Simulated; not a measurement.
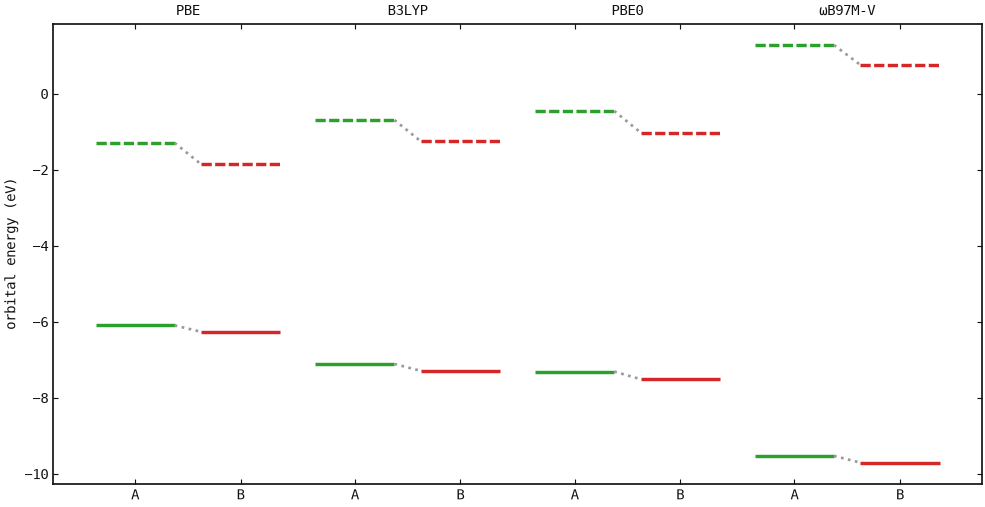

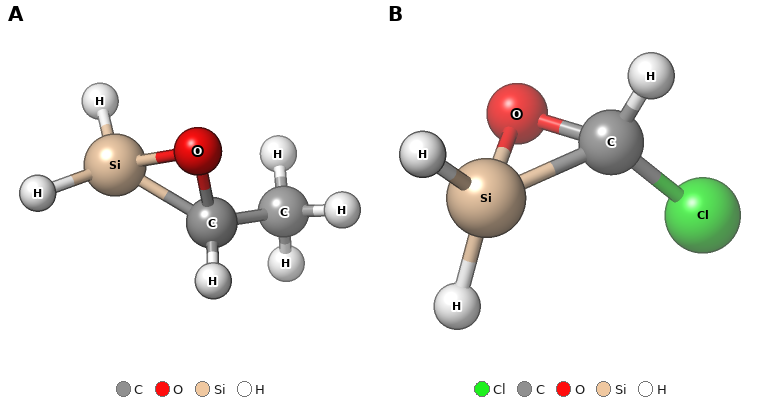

One change: A, C₂H₆OSi (SMILES C[C@H]1O[SiH2]1), becomes B, CH₃ClOSi (SMILES Cl[C@H]1O[SiH2]1). CH₃ on C is replaced by Cl. HOMO (solid) and LUMO (dashed) computed in def2-TZVPP at PBE0-D4/def2-TZVP geometries, both minima by their frequencies, gas phase. Empty levels above zero depend strongly on the basis.

Question: What does the change do to HOMO and LUMO?

Answer: PBE: the HOMO falls by 0.17 eV, the LUMO falls by 0.56 eV, and the separation goes from 4.80 to 4.41 eV. B3LYP: the HOMO falls by 0.18 eV, the LUMO falls by 0.56 eV, and the separation goes from 6.42 to 6.04 eV. PBE0: the HOMO falls by 0.20 eV, the LUMO falls by 0.57 eV, and the separation goes from 6.86 to 6.49 eV. ωB97M-V: the HOMO falls by 0.18 eV, the LUMO falls by 0.52 eV, and the separation goes from 10.81 to 10.46 eV.

Question: Do the functionals agree on the effect?

Answer: They agree on the direction for both levels; the HOMO shift lies between −0.20 and −0.17 eV and the LUMO shift between −0.57 and −0.52 eV, while the separations themselves differ by up to 6.1 eV between functionals.
